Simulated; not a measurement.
This input was run:

```
crystal:
  lattice:
    - [2.5927141113, 0.0, 0.0]
    - [-1.2963570557, 2.2453562851, 0.0]
    - [0.0, 0.0, 12.4923213098]
  atoms:
    - { symbol: Fe, position: [0.3333333333, 0.6666666667, 0.6773773604], spin: 2.85 }
    - { symbol: Fe, position: [0.6666666667, 0.3333333333, 0.8465128273], spin: 1.99 }
    - { symbol: Fe, position: [0.6666666667, 0.3333333333, 0.1582013839], spin: 1.59 }
    - { symbol: Fe, position: [0.3333333333, 0.6666666667, 0.0025459548], spin: -1.75 }
    - { symbol: Fe, position: [0.3333333333, 0.6666666667, 0.3180515215], spin: -2.59 }
    - { symbol: Pt, position: [0.6666666667, 0.3333333333, 0.4973109522] }
basis:
  ecutwfc: 420
kpoints:
  mp_grid: { grid: [18, 18, 4] }
  band_path:
    path:
      - [[0.0, 0.0, 0.0], [0.5, 0.0, 0.0], [0.33333333, 0.33333333, 0.0], [0.0, 0.0, 0.0], [0.0, 0.0, 0.5], [0.5, 0.0, 0.5], [0.33333333, 0.33333333, 0.5], [0.0, 0.0, 0.5]]
      - [[0.5, 0.0, 0.5], [0.5, 0.0, 0.0]]
      - [[0.33333333, 0.33333333, 0.5], [0.33333333, 0.33333333, 0.0]]
    npoints: 14
hamiltonian:
  xc: pbe
scf:
  occupations: { method: gaussian, width: 0.1 }
  n_extra_bands: 15
output:
  forces: true
  stress: true
  eigenvalues: true
  populations: true
  dos: { projected: true, de: 0.02, nscf_kmesh: { grid: [22, 22, 5] } }
  bader: true
  write_density: true
  write_potential: true
  elf: true
  volumetric_format: npy
magnetization:
  spin_polarized: true
checkpoint:
  read: start.run
  write: ck
  compress: false
  write_wavefunctions: false
  write_every: 100000
```

Command:
```bash
dft run input.yaml --threads 4 --pin off --max-ram 8192MiB --backend cpu --events-out ev --progress --plain --runs-dir out
```

Predict the main features of the band structure and density of states. The path is Γ–M–K–Γ–A–L–H–A|L–M|H–K.

A metal: bands cross the Fermi level along this path. At L the nearest levels lie 0.06 eV below and 0.18 eV above the Fermi level. The density of states at the Fermi level is about 7.8 per eV and cell (mean within 0.25 eV), or 1.3 per atom. By projected weight, the states within 0.3 eV of the Fermi level are Fe 3d (90 %).

The structure is an invented one, so it need not be a known or stable phase. A lower state was found for this cell. Spin-orbit coupling is left out, which matters for Pt.

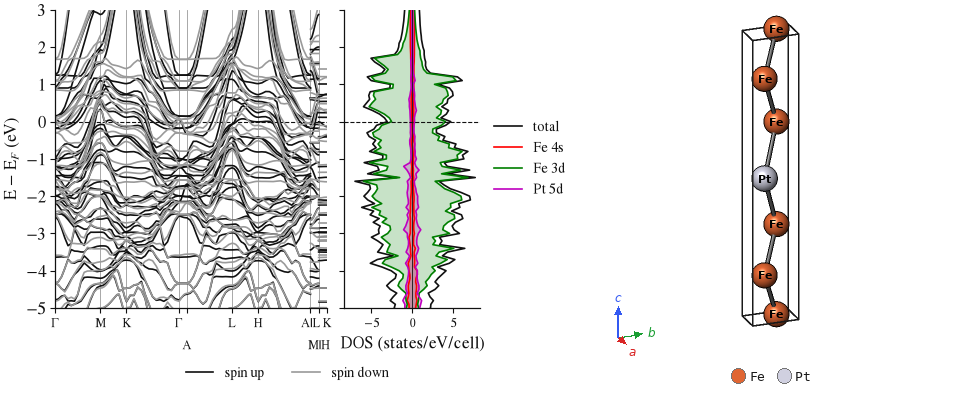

Band structure and density of states, beside the structure. Energies are counted from the Fermi level. The partial curves are projected on Löwdin-orthogonalised atomic shells. Spin-down states are drawn negative.

Time and hardware: the calculation behind this (6 atoms in its input, 2 SCF iterations) took 3.4 min of wall time on 4 threads of Intel Xeon at 2.5 GHz (Skylake/Cascade Lake), with a peak memory of 1.2 GiB. The host was shared with other jobs. The program was a development build.
